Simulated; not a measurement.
# Ca3SiN2: what a guessed cell relaxes into, part 2 of 4

Aim: relax a trial structure of Ca3SiN2 and see where it ends.

DFT PBE, scalar-relativistic, plane waves, PAW. Earlier steps stand in the parts before.

## 4. A loose first relaxation

input.yaml

```yaml
crystal:
  lattice:
    - [-2.67572785, 2.67572785, 4.57506539]
    - [2.67572785, -2.67572785, 4.57506539]
    - [2.67572785, 2.67572785, -4.57506539]
  atoms:
    - { symbol: Ca, position: [0.75, 0.25, 0.5] }
    - { symbol: Ca, position: [0.25, 0.75, 0.5] }
    - { symbol: Ca, position: [0.5, 0.5, 0.0] }
    - { symbol: Si, position: [0.0, 0.0, 0.0] }
    - { symbol: "N", position: [0.5, 0.0, 0.5] }
    - { symbol: "N", position: [0.0, 0.5, 0.5] }
basis:
  ecutwfc: 420
kpoints:
  mp_grid: { grid: [4, 4, 4] }
hamiltonian:
  xc: pbe
scf:
  occupations: { method: gaussian, width: 0.1 }
  lower_state_search: "off"
output:
  forces: true
  stress: true
  eigenvalues: true
relax:
  adjacent_minimum: "off"
  f_tol: 0.04
  max_steps: 70
  cell: { stress_tol: 0.4 }
```

Started as:

```console
$ dft run input.yaml --threads 1 --pin off --max-ram 2560MiB --backend cpu --events-out ev --progress --plain --runs-dir out
```

Output:

```text
Warning: RAYON_NUM_THREADS=1 ignored (pool sized by the plan → 1); use --threads N
Engine: dft, x86_64-unknown-linux-gnu
Pseudopotentials: kind: paw
Pseudopotential: Ca, paw, valence charge 10, recommended cutoff 420 eV (normal), Ca.paw
Pseudopotential: Si, paw, valence charge 4, recommended cutoff 420 eV (normal), Si.paw
Pseudopotential: N, paw, valence charge 5, recommended cutoff 420 eV (normal), N.paw
Functional definition: PBE
  parameter kappa = 0.804
  parameter beta = 0.06672455060314922
  exchange = pbe_x(kappa = kappa, mu = beta*pi^2/3)
  correlation = pbe_c(beta = beta)
Crystal: 6 atoms, lattice volume = 131.021 Å³
Basis set: ecut = 420 eV, 2519 PW (Γ), exchange–correlation on 80×80×80 points (8 copies of the dense FFT grid, shifted against one another)
Bands: 28, of which v1, the nominal top of the filled ones, is band 22 counted from 1 (21 counted from 0)
Symmetry: 16 space group operations
Space group: I4/mmm (ITA 139), of the structure as read, at distance tolerance 5.1e-5 Å
k-points: 13 of 64
Non-local potential: Ca, projectors of the file, l = 0: 3, l = 1: 2, l = 2: 2
Non-local potential: Si, projectors of the file, l = 0: 2, l = 1: 2, l = 2: 2
Non-local potential: N, projectors of the file, l = 0: 2, l = 1: 2, l = 2: 1
PAW form: soft (Blöchl's): semilocal exchange-correlation on the pseudo side does not see the compensation charge
PAW one-centre angular grid: Ca, 110 points (default); XC on 64 Gauss nodes
PAW one-centre angular grid: Si, 110 points (default); XC on 64 Gauss nodes
PAW one-centre angular grid: N, 110 points (default); XC on 64 Gauss nodes
Initial density: superposition of atomic densities (neutral atoms: chi_scale 0, normalization atom), corrected by the library's trained network
Initial wavefunctions: pseudopotential atomic-orbital guess
Functional: x = pbe(κ = 0.804, μ = 0.2195149727645171), c = pbe(β = 0.06672455060314922)
SCF iter   1: F=—  HF=-6854.438898 eV  |F-HF|=—  |Δ(HF+E_count)|=         —  Δρ=8.55e-3  dr2=1.80e-1  ethr=1.77e-3  ⟨swp⟩=9.0  Hψ=1922  notcnv=0
preconditioner: auto → Resta (q_TF=auto, 2.275 Å⁻¹)  ε∞=6.6  [insulator: Δε(μ)=0.229 eV  Ē_g=6.156 eV  σ=0.100 eV  W_gap=0.77  n_scr=22 (ndim 8)  ℏωp=14.5 eV  f_vac=0.000  D(μ)=0.70/eV (n_scr^D=0)  ε∞_Penn≈6.6]
SCF iter   2: F=—  HF=-6854.414997 eV  |F-HF|=—  |Δ(HF+E_count)|=   2.39e-2  Δρ=2.84e-3  dr2=2.63e-2  ethr=4.10e-4  ⟨swp⟩=1.4  Hψ=477  notcnv=0  defer=1
SCF iter   3: F=—  HF=-6854.410327 eV  |F-HF|=—  |Δ(HF+E_count)|=   4.67e-3  Δρ=1.08e-3  dr2=3.61e-3  ethr=5.98e-5  ⟨swp⟩=2.0  Hψ=413  notcnv=0  defer=1
SCF iter   4: F=—  HF=-6854.409777 eV  |F-HF|=—  |Δ(HF+E_count)|=   5.50e-4  Δρ=3.15e-4  dr2=2.80e-4  ethr=8.20e-6  ⟨swp⟩=2.1  Hψ=435  notcnv=0  defer=1
SCF iter   5: F=—  HF=-6854.409783 eV  |F-HF|=—  |Δ(HF+E_count)|=   6.46e-6  Δρ=6.51e-5  dr2=9.18e-6  ethr=6.36e-7  ⟨swp⟩=2.7  Hψ=565  notcnv=0  defer=1
SCF iter   6: F=—  HF=-6854.409804 eV  |F-HF|=—  |Δ(HF+E_count)|=   2.12e-5  Δρ=1.31e-5  dr2=2.30e-7  ethr=2.09e-8  ⟨swp⟩=2.0  Hψ=486  notcnv=0  defer=3
SCF iter   7: F=-6854.409804 eV  HF=-6854.409804 eV  |F-HF|=1.20e-9  |Δ(HF+E_count)|=   8.88e-8  Δρ=2.94e-6  dr2=1.07e-8  ethr=2.27e-10  ⟨swp⟩=8.7  Hψ=1680  notcnv=0
SCF 1 converged in 7 iterations: F = -6854.409804 eV  dr2 = 1.07e-8
relax step   1: F+E_penalty+E_count = -6854.40980450 eV  Δ(F+E_penalty+E_count) = +0.000e0 eV  max|allowed force component| = 6.505e-18 eV/Å  Δτ_max = 0.0000 Å  P = -5.709 GPa  Ω = 131.021 Å³  (7 SCF iters, dr2 threshold 1.00e-7 eV, accepted)
Crystal: 6 atoms, lattice volume = 118.527 Å³
Basis set: ecut = 420 eV, 2319 PW (Γ), exchange–correlation on 80×80×80 points (8 copies of the dense FFT grid, shifted against one another)
Initial density: handed on by an earlier stage of this run
Initial wavefunctions: those handed on with the density
iter 1 solved again at ethr=3.40e-4 eV; its pass at ethr=3.10e-3 eV (dr2=1.50e-1 eV) is discarded
SCF iter   1: F=—  HF=-6855.027102 eV  |F-HF|=—  |Δ(HF+E_count)|=         —  Δρ=7.00e-3  dr2=1.49e-1  ethr=3.40e-4  ⟨swp⟩=1.0  Hψ=2298  notcnv=0
preconditioner: auto → Resta (q_TF=auto, 2.313 Å⁻¹)  ε∞=6.9  [insulator: Δε(μ)=0.145 eV  Ē_g=6.291 eV  σ=0.100 eV  W_gap=0.69  n_scr=22 (ndim 8)  ℏωp=15.3 eV  f_vac=0.000  D(μ)=1.29/eV (n_scr^D=2)  ε∞_Penn≈6.9]
SCF iter   2: F=—  HF=-6854.996815 eV  |F-HF|=—  |Δ(HF+E_count)|=   3.03e-2  Δρ=3.45e-3  dr2=3.10e-2  ethr=3.40e-4  ⟨swp⟩=2.0  Hψ=507  notcnv=0
SCF iter   3: F=—  HF=-6854.989556 eV  |F-HF|=—  |Δ(HF+E_count)|=   7.26e-3  Δρ=6.96e-4  dr2=6.55e-4  ethr=7.05e-5  ⟨swp⟩=2.0  Hψ=451  notcnv=0
SCF iter   4: F=—  HF=-6854.989656 eV  |F-HF|=—  |Δ(HF+E_count)|=   9.93e-5  Δρ=3.15e-4  dr2=1.77e-4  ethr=1.49e-6  ⟨swp⟩=2.1  Hψ=567  notcnv=0
SCF iter   5: F=—  HF=-6854.989685 eV  |F-HF|=—  |Δ(HF+E_count)|=   2.95e-5  Δρ=5.21e-5  dr2=5.11e-6  ethr=4.01e-7  ⟨swp⟩=2.0  Hψ=460  notcnv=0
SCF iter   6: F=-6854.989686 eV  HF=-6854.989686 eV  |F-HF|=8.07e-9  |Δ(HF+E_count)|=   7.14e-7  Δρ=1.17e-5  dr2=2.29e-7  ethr=1.36e-9  ⟨swp⟩=8.3  Hψ=1782  notcnv=0
SCF 2 converged in 6 iterations: F = -6854.989686 eV  dr2 = 2.29e-7
relax step   2: F+E_penalty+E_count = -6854.98968573 eV  Δ(F+E_penalty+E_count) = -5.799e-1 eV  max|allowed force component| = 1.388e-17 eV/Å  Δτ_max = 0.0000 Å  P = -3.094 GPa  Ω = 118.527 Å³  energy of the carried Pulay correction = +1.126e-2 eV  (6 SCF iters, dr2 threshold 6.00e-7 eV, accepted)
Crystal: 6 atoms, lattice volume = 108.865 Å³
Basis set: ecut = 420 eV, 2099 PW (Γ), exchange–correlation on 80×80×80 points (8 copies of the dense FFT grid, shifted against one another)
iter 1 solved again at ethr=5.52e-4 eV; its pass at ethr=3.10e-3 eV (dr2=2.43e-1 eV) is discarded
SCF iter   1: F=—  HF=-6855.333659 eV  |F-HF|=—  |Δ(HF+E_count)|=         —  Δρ=9.77e-3  dr2=2.43e-1  ethr=5.52e-4  ⟨swp⟩=1.0  Hψ=2260  notcnv=0
preconditioner: auto → Resta (q_TF=auto, 2.346 Å⁻¹)  ε∞=7.0  [insulator: Δε(μ)=0.135 eV  Ē_g=6.518 eV  σ=0.100 eV  W_gap=0.64  n_scr=22 (ndim 8)  ℏωp=15.9 eV  f_vac=0.000  D(μ)=1.48/eV (n_scr^D=10)  ε∞_Penn≈7.0]
SCF iter   2: F=—  HF=-6855.288609 eV  |F-HF|=—  |Δ(HF+E_count)|=   4.51e-2  Δρ=4.51e-3  dr2=4.25e-2  ethr=5.52e-4  ⟨swp⟩=2.0  Hψ=432  notcnv=0
preconditioner: auto → Kerker (q_TF=auto, 2.346 Å⁻¹)  [metal: Δε(μ)=0.066 eV  Ē_g=14.540 eV  σ=0.100 eV  W_gap=0.35  n_scr=22 (ndim 8)  ℏωp=21.9 eV  f_vac=0.000  D(μ)=1.59/eV (n_scr^D=10)]
SCF iter   3: F=—  HF=-6855.278208 eV  |F-HF|=—  |Δ(HF+E_count)|=   1.04e-2  Δρ=1.02e-3  dr2=1.81e-3  ethr=9.66e-5  ⟨swp⟩=2.0  Hψ=449  notcnv=0
SCF iter   4: F=—  HF=-6855.278036 eV  |F-HF|=—  |Δ(HF+E_count)|=   1.72e-4  Δρ=4.32e-4  dr2=2.38e-4  ethr=4.12e-6  ⟨swp⟩=2.2  Hψ=481  notcnv=0
SCF iter   5: F=—  HF=-6855.278092 eV  |F-HF|=—  |Δ(HF+E_count)|=   5.60e-5  Δρ=7.57e-5  dr2=9.26e-6  ethr=5.40e-7  ⟨swp⟩=2.2  Hψ=471  notcnv=0
SCF iter   6: F=—  HF=-6855.278094 eV  |F-HF|=—  |Δ(HF+E_count)|=   1.79e-6  Δρ=2.32e-5  dr2=9.09e-7  ethr=2.10e-8  ⟨swp⟩=2.2  Hψ=490  notcnv=0
SCF iter   7: F=-6855.278094 eV  HF=-6855.278094 eV  |F-HF|=6.06e-8  |Δ(HF+E_count)|=   3.72e-8  Δρ=5.67e-6  dr2=1.01e-7  ethr=1.36e-9  ⟨swp⟩=6.2  Hψ=1432  notcnv=0
SCF 3 converged in 7 iterations: F = -6855.278094 eV  dr2 = 1.01e-7
relax step   3: F+E_penalty+E_count = -6855.27809374 eV  Δ(F+E_penalty+E_count) = -2.884e-1 eV  max|allowed force component| = 1.156e-18 eV/Å  Δτ_max = 0.0000 Å  P = -0.247 GPa  Ω = 108.865 Å³  energy of the carried Pulay correction = +2.060e-2 eV  (7 SCF iters, dr2 threshold 6.00e-7 eV, accepted)
Crystal: 6 atoms, lattice volume = 107.900 Å³
Basis set: ecut = 420 eV, 2107 PW (Γ), exchange–correlation on 80×80×80 points (8 copies of the dense FFT grid, shifted against one another)
iter 1 solved again at ethr=1.57e-5 eV; its pass at ethr=3.10e-3 eV (dr2=6.91e-3 eV) is discarded
SCF iter   1: F=—  HF=-6855.283566 eV  |F-HF|=—  |Δ(HF+E_count)|=         —  Δρ=1.73e-3  dr2=6.74e-3  ethr=1.57e-5  ⟨swp⟩=1.8  Hψ=1971  notcnv=0
preconditioner: auto → Kerker (q_TF=auto, 2.349 Å⁻¹)  [metal: Δε(μ)=0.058 eV  Ē_g=14.588 eV  σ=0.100 eV  W_gap=0.31  n_scr=22 (ndim 8)  ℏωp=22.0 eV  f_vac=0.000  D(μ)=1.60/eV (n_scr^D=10)]
SCF iter   2: F=—  HF=-6855.282488 eV  |F-HF|=—  |Δ(HF+E_count)|=   1.08e-3  Δρ=9.17e-4  dr2=1.45e-3  ethr=1.53e-5  ⟨swp⟩=1.5  Hψ=383  notcnv=0
SCF iter   3: F=—  HF=-6855.282170 eV  |F-HF|=—  |Δ(HF+E_count)|=   3.19e-4  Δρ=4.60e-4  dr2=5.22e-4  ethr=3.30e-6  ⟨swp⟩=2.0  Hψ=476  notcnv=0
SCF iter   4: F=—  HF=-6855.282107 eV  |F-HF|=—  |Δ(HF+E_count)|=   6.25e-5  Δρ=1.30e-4  dr2=1.96e-5  ethr=1.19e-6  ⟨swp⟩=2.0  Hψ=439  notcnv=0
SCF iter   5: F=—  HF=-6855.282106 eV  |F-HF|=—  |Δ(HF+E_count)|=   1.54e-6  Δρ=2.17e-5  dr2=9.26e-7  ethr=4.44e-8  ⟨swp⟩=2.2  Hψ=505  notcnv=0
SCF iter   6: F=-6855.282106 eV  HF=-6855.282106 eV  |F-HF|=4.90e-8  |Δ(HF+E_count)|=   5.61e-9  Δρ=6.83e-6  dr2=1.07e-7  ethr=1.36e-9  ⟨swp⟩=5.4  Hψ=1465  notcnv=0
SCF 4 converged in 6 iterations: F = -6855.282106 eV  dr2 = 1.07e-7
relax step   4: F+E_penalty+E_count = -6855.28210556 eV  Δ(F+E_penalty+E_count) = -4.012e-3 eV  max|allowed force component| = 2.891e-18 eV/Å  Δτ_max = 0.0000 Å  P = +0.065 GPa  Ω = 107.900 Å³  energy of the carried Pulay correction = +2.155e-2 eV  (6 SCF iters, dr2 threshold 6.00e-7 eV, accepted)
Initial wavefunctions: pseudopotential atomic-orbital guess (no wavefunctions were taken with the density)
iter 1 solved again at ethr=1.55e-6 eV; its pass at ethr=3.10e-3 eV (dr2=6.84e-4 eV) is discarded
SCF iter   1: F=—  HF=-6855.275577 eV  |F-HF|=—  |Δ(HF+E_count)|=         —  Δρ=3.20e-4  dr2=1.48e-5  ethr=1.55e-6  ⟨swp⟩=2.6  Hψ=2657  notcnv=0
preconditioner: auto → Kerker (q_TF=auto, 2.349 Å⁻¹)  [metal: Δε(μ)=0.040 eV  Ē_g=14.594 eV  σ=0.100 eV  W_gap=0.22  n_scr=22 (ndim 8)  ℏωp=22.0 eV  f_vac=0.000  D(μ)=1.61/eV (n_scr^D=10)]
SCF iter   2: F=—  HF=-6855.275651 eV  |F-HF|=—  |Δ(HF+E_count)|=   7.43e-5  Δρ=1.65e-4  dr2=4.88e-6  ethr=3.37e-8  ⟨swp⟩=2.0  Hψ=494  notcnv=0
SCF iter   3: F=—  HF=-6855.275667 eV  |F-HF|=—  |Δ(HF+E_count)|=   1.60e-5  Δρ=7.05e-5  dr2=5.92e-7  ethr=1.11e-8  ⟨swp⟩=2.0  Hψ=491  notcnv=0
SCF iter   4: F=—  HF=-6855.275669 eV  |F-HF|=—  |Δ(HF+E_count)|=   1.72e-6  Δρ=3.06e-6  dr2=1.49e-8  ethr=1.35e-9  ⟨swp⟩=2.0  Hψ=494  notcnv=0
SCF iter   5: F=-6855.275669 eV  HF=-6855.275669 eV  |F-HF|=1.16e-9  |Δ(HF+E_count)|=   2.37e-9  Δρ=1.26e-6  dr2=2.04e-9  ethr=8.73e-12  ⟨swp⟩=5.4  Hψ=1449  notcnv=0
SCF 5 converged in 5 iterations: F = -6855.275669 eV  dr2 = 2.04e-9
relax step   5: F+E_penalty+E_count = -6855.27566852 eV  Δ(F+E_penalty+E_count) = +6.437e-3 eV  max|allowed force component| = 1.446e-18 eV/Å  Δτ_max = 0.0000 Å  P = -0.056 GPa  Ω = 107.900 Å³  stress off target by 2.61e-1 GPa  SCF on the basis re-selected at this cell (its energy is not comparable with the rows above)  (5 SCF iters)
basis re-selected at this cell: Δ(F+E_penalty+E_count) = +6.437e-3 eV, ΔP = -0.121 GPa vs the last step (what re-selecting the basis moved, of the pressure what is left beyond the Pulay correction that the steps carried, after the strain that the cell walked since its last selection, with what the two solves' SCF thresholds leave and, on support functions, any second-order correction that the steps lacked; it is no measure of the basis error at this ecutwfc). This SCF's stress stands 2.61e-1 GPa from its target on what of the cell is left free (relax.cell.stress_tol is 4.00e-1 GPa) and its largest allowed force component is 1.45e-18 eV/Å (relax.f_tol is 4.00e-2 eV/Å): within both
SCF converged after 5 iterations
Free energy (F): -6855.275669 eV
Harris-Foulkes:  -6855.275669 eV  (|F-HF|=1.16e-9)
Internal energy: -6855.267634 eV  (E = F + TS)
E sigma→0 (E₀):  -6855.271651 eV
Entropy (-TS):   -0.008034 eV (-1.339 meV/atom)
Fermi energy:    8.545146 eV
--- Per-component energies (eV) ---
  E_band       = -342.513639
  E_kinetic    = 1134.477620
  E_local      = -2567.987464  (includes V_loc(G=0)·N_el)
  E_nonlocal   = 307.470722
  E_hartree    = 865.265377
  E_xc         = -588.338032
  E_vxc        = -714.843402  (∫ρ·V_xc dr)
  E_paw        = -3340.360557  (= ΣΔE_a)
  E_vpaw       = -232.161734  (= ΣTr[D̂ρ^β])
  E_aug_tail   = 0.000164  (compensation charges beyond the density's cutoff)
  E_ewald      = -2665.795465
  E_smearing   = -0.008034  (= −TS)
  E_closure    = -0.000000  (closes the sum)
  Σ components = -6855.275669   (vs F -6855.275669, Δ=0.00e0)
--- Forces (eV/Å), atoms counted from 1 ---
  atom   1  Ca     0.00000000     0.00000000     0.00000000
  atom   2  Ca     0.00000000     0.00000000     0.00000000
  atom   3  Ca     0.00000000     0.00000000    -0.00000000
  atom   4  Si    -0.00000000     0.00000000     0.00000000
  atom   5  N      0.00000000     0.00000000     0.00000000
  atom   6  N      0.00000000     0.00000000     0.00000000
  max |Σ_I F_I| component: 1.73e-18 eV/Å
--- Stress (GPa, compression-positive) ---
        0.045847      -0.000000      -0.000000
       -0.000000       0.045847       0.000000
       -0.000000       0.000000      -0.260695
  P = ⅓ Tr σ = -0.0563 GPa (-0.563 kbar)
--- Band table (eV; the first three rows and the last of 13) ---
  k-point 0: bands = ["-32.0167", "-31.9525", "-31.0722", "-13.3404", "-13.3404", "-13.0729", "-13.0729", "-12.9886", "-12.8923", "-12.3651", "-12.0960", "-12.0960", "-4.9803", "-3.5685", "3.2691", "4.3914", "4.3914", "6.0038", "6.3968", "7.3209", "7.8174", "7.8174", "8.0713", "9.7176", "10.8616", "10.8616", "11.9458", "12.8733"]
  k-point 1: bands = ["-32.0000", "-31.9674", "-31.0730", "-13.3841", "-13.2341", "-13.1896", "-13.0564", "-12.9631", "-12.9251", "-12.3878", "-12.1398", "-12.0742", "-4.5260", "-3.5647", "1.4818", "5.3959", "5.6167", "5.9718", "6.2523", "7.0807", "7.3362", "7.9870", "8.6781", "10.2412", "10.4313", "10.6056", "11.3409", "12.2855"]
  k-point 2: bands = ["-31.9832", "-31.9823", "-31.0739", "-13.4240", "-13.3917", "-13.0363", "-13.0344", "-13.0323", "-12.8569", "-12.4189", "-12.1779", "-12.0571", "-3.9893", "-3.5547", "0.4171", "5.2490", "5.5774", "6.7057", "7.0287", "7.1399", "7.2779", "8.7276", "9.1083", "9.4738", "10.1150", "10.4558", "10.4707", "11.9257"]
  k-point 12: bands = ["-32.0132", "-31.9533", "-31.0754", "-13.3588", "-13.3588", "-13.0640", "-13.0640", "-12.9890", "-12.8176", "-12.4642", "-12.0845", "-12.0845", "-4.4977", "-4.0047", "3.5058", "4.2133", "4.5667", "4.5667", "7.4446", "7.6637", "7.6637", "7.9009", "8.5418", "9.9645", "9.9645", "10.2595", "11.9200", "12.0701"]
--- Relaxed structure (4 steps of the walk, 4 accepted, 1 SCFs on fresh bases) ---
  F+E_penalty+E_count = -6855.27566852 eV   max|allowed force component| = 1.446e-18 eV/Å   (the final SCF, on the basis selected at the relaxed cell)
  cell:  # Å, volume = 107.9001 Å³
    - [-2.397826225387253, 2.397826225387253, 4.6916596073795]
    - [2.397826225387253, -2.397826225387253, 4.6916596073795]
    - [2.397826225387253, 2.397826225387253, -4.6916596073795]
  atoms:
    - { symbol: Ca, position: [0.7500000000000001, 0.24999999999999997, 0.5000000000000001] }
    - { symbol: Ca, position: [0.24999999999999997, 0.7500000000000001, 0.5000000000000001] }
    - { symbol: Ca, position: [0.5, 0.5, 7.660275585196488e-35] }
    - { symbol: Si, position: [-1.1114780600600851e-35, -1.2173051970204443e-33, -1.2095643756266124e-33] }
    - { symbol: N, position: [0.5, 1.2150841297734144e-33, 0.5] }
    - { symbol: N, position: [-2.0193421514217354e-34, 0.5, 0.5] }
```

It took 27 s on 1 thread of AMD EPYC (Zen 3), shared host; peak memory 0.41 GiB.

Relaxation path:

| step | energy from step 1 (eV/cell) | largest force component (eV/Å) | pressure (GPa) | volume (Å³) |
| --- | --- | --- | --- | --- |
| 1 | 0.0000 | 0.0000 | -5.71 | 131.02 |
| 2 | -0.5799 | 0.0000 | -3.09 | 118.53 |
| 3 | -0.8683 | 0.0000 | -0.25 | 108.87 |
| 4 | -0.8723 | 0.0000 | 0.07 | 107.90 |
| 5 | -0.8659 | 0.0000 | -0.06 | 107.90 |

Step 1 is the start. Step 5 repeats the geometry before it on a plane-wave basis chosen anew for that cell, so its energy need not be comparable with the rows above.

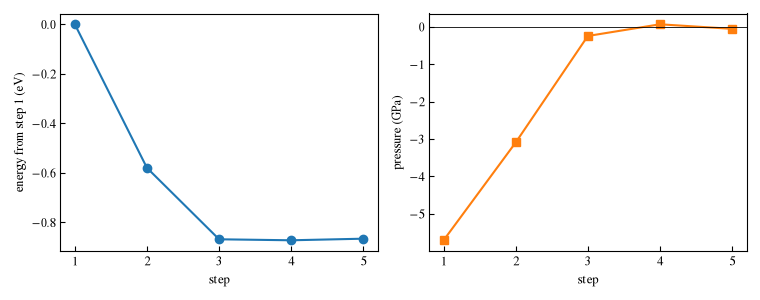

Energy and pressure along the relaxation.

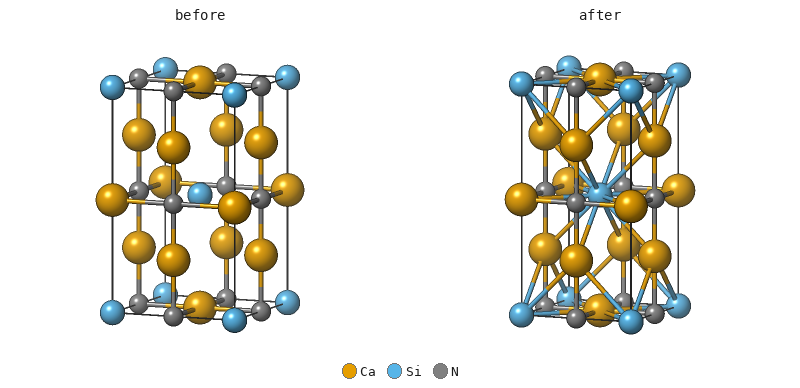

The structure before (left) and after (right) the relaxation, drawn at the same scale.

Lengths and angles in the start's conventional setting:

|  | before | after | change |
| --- | --- | --- | --- |
| a (Å) | 5.351 | 4.796 | -10.4 % |
| b (Å) | 5.351 | 4.796 | -10.4 % |
| c (Å) | 9.150 | 9.383 | +2.5 % |
| volume (Å³/atom) | 21.84 | 17.98 | -17.6 % |
| shortest distance (Å) | 2.288 | 2.346 | +2.5 % |
| space group (0.01 Å) | I4/mmm | I4/mmm | same |

Forces and stress were held to the start's 16 operations: a distortion of lower symmetry was not tested.

(Continued in part 3 of 4.)
